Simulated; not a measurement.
C$_{3}$H$_{6}$FIn (SMILES [CH3][InH][CH]=CF)

Input

```
crystal:
  periodic: [false, false, false]
  atoms:
    - { symbol: C, position_ang: [-2.10829, 0.53645, 0.42448] }
    - { symbol: In, position_ang: [0.03325, 0.32036, 0.96037] }
    - { symbol: C, position_ang: [1.62827, 0.35123, -0.5954] }
    - { symbol: C, position_ang: [1.70637, -0.88515, -1.03438] }
    - { symbol: F, position_ang: [0.85894, -1.82853, -0.47323] }
    - { symbol: H, position_ang: [-2.19351, 0.39129, -0.65136] }
    - { symbol: H, position_ang: [-2.47569, 1.52692, 0.68679] }
    - { symbol: H, position_ang: [-2.70361, -0.21402, 0.94139] }
    - { symbol: H, position_ang: [0.64106, 0.05946, 2.57366] }
    - { symbol: H, position_ang: [2.28441, 1.0872, -1.03911] }
    - { symbol: H, position_ang: [2.3288, -1.34521, -1.79321] }
basis:
  gaussian: { orbitals: def2-SVP }
hamiltonian:
  xc: r2scanh
  dispersion: d4
relax:
  f_tol: 0.02
  max_steps: 40
scf:
  lower_state_search: "off"
output:
  orbitals: {}
```

Launched as:

```sh
dft run input.yaml --threads 2 --pin off --max-ram 3072MiB --backend cpu --events-out ev --progress --plain --runs-dir out
```

The fields are those of the relaxed geometry.

Core potentials replace the inner electrons of In.

These are results of an electronic-structure code, RKS r2SCANh-D4/def2-SVP, not measurements.

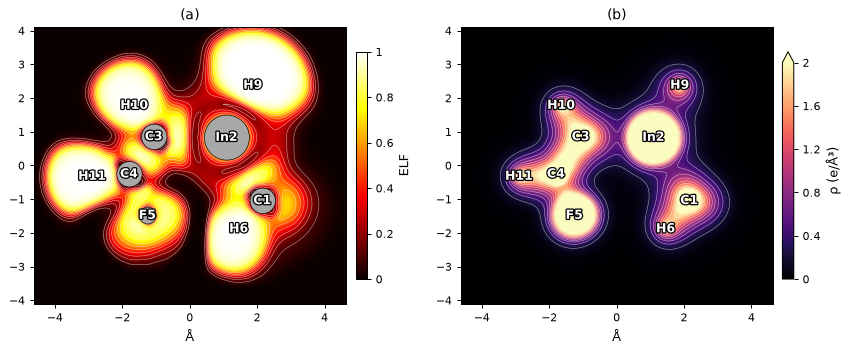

Figure 1. (a) ELF; (b) electron density on the plane of atoms C1, In2 and H9. Grey discs cover the atomic cores in the ELF map.

Question: Describe what can be read from this map.

Answer:
- The section cuts through C, In, F and H sites.
- C–C (1.33 Å): ρ is about 2.3 e/Å³ halfway; the ELF peaks at about 0.95 between the atoms; a multiple bond.
- C–F (1.34 Å): ρ is about 2.3 e/Å³ halfway; the ELF peaks at about 0.85 between the atoms (a shared but strongly polarised pair).
- C–In (2.15 Å): ρ is about 0.63 e/Å³ halfway; the ELF peaks at about 0.90 in the valence shell of C, 0.7 Å from its nucleus, and drops to about 0.15 between the two atoms.
- C–H (1.09 Å): ρ is about 1.9 e/Å³ halfway; the ELF climbs to about 1 towards the hydrogen, as it does in any bond to H (an ordinary covalent bond to hydrogen).
- In–H (1.73 Å): ρ is about 1.1 e/Å³ halfway; the ELF climbs to about 1 towards the hydrogen.
- The ELF also peaks beside F5, away from the bonds: lone-pair regions.

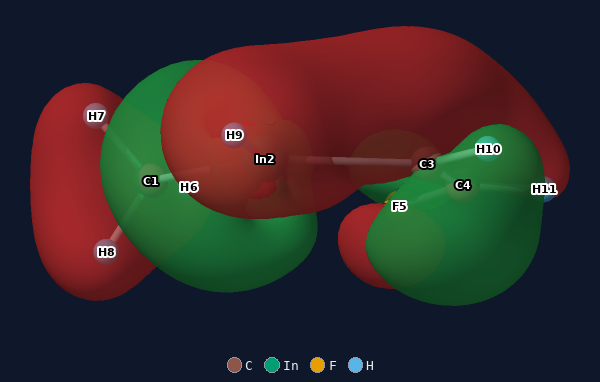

Figure 2. The HOMO at ±0.06 Å⁻³ᐟ² (green and red are the two phases), seen from one side.

Question: Describe this orbital and give its energy.

Answer: Its weight (Hirshfeld) is mainly on C1 (about 25 %), C3 (about 20 %), In2 (about 20 %), C4 (about 15 %), F5 (about 5 %) and H9 (about 5 %). Its energy is −6.97 eV.

Timing: the r2SCANh-D4/def2-SVP relaxation behind this (11 atoms in its input) took 4.1 min on 2 threads of Arm Neoverse N1, with a peak memory of 0.25 GiB. The host was shared with other jobs. The program was a development build.
